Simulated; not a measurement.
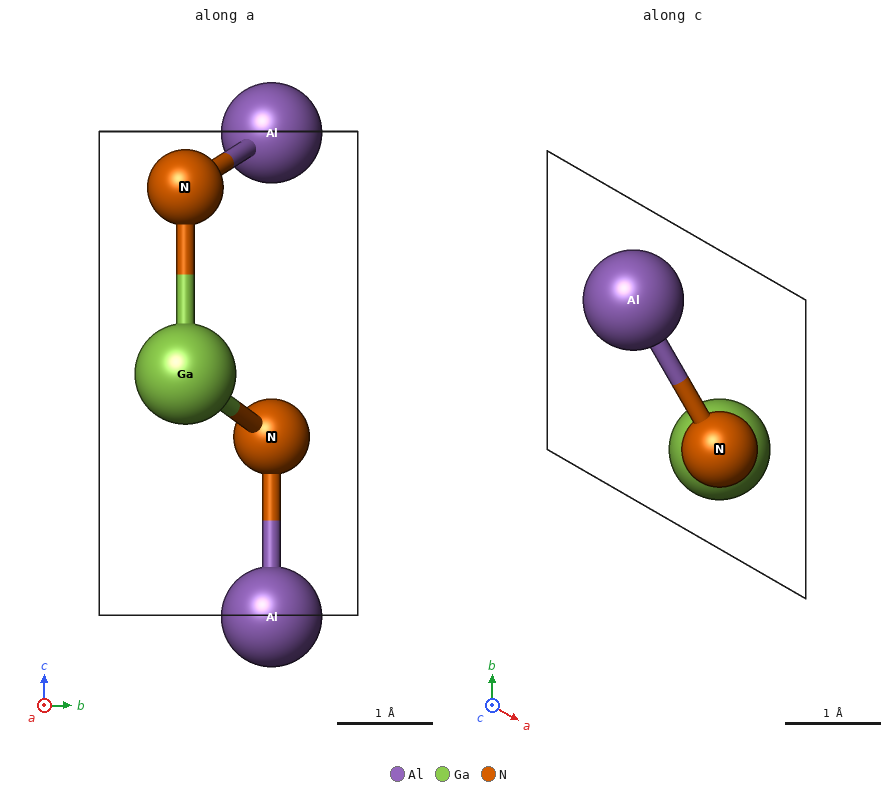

We look at a ball-and-stick model of the crystal along the a axis and along the c axis. Thin lines show the conventional unit cell, with boundary atoms drawn in all their periodic places.

AlGaN₂, space group P3m1 (No. 156), a = 3.14 Å, b = 3.14 Å, c = 5.09 Å, α = 90.00°, β = 90.00°, γ = 120.00°.

The numbers come from difference of finished runs, DFT, r2SCAN, plane waves, PAW, using cutoff 500 eV.

Question: Is the electronic structure metallic or gapped?

Answer: An insulator at this level, with a gap of 3.39 eV.

Starting structure: a structure type filled with these elements by a generator (whether the compound takes this form wasn't checked). Earlier steps of the study may have refined or changed the cell and positions. The program was used for an electronic-structure calculation on it.
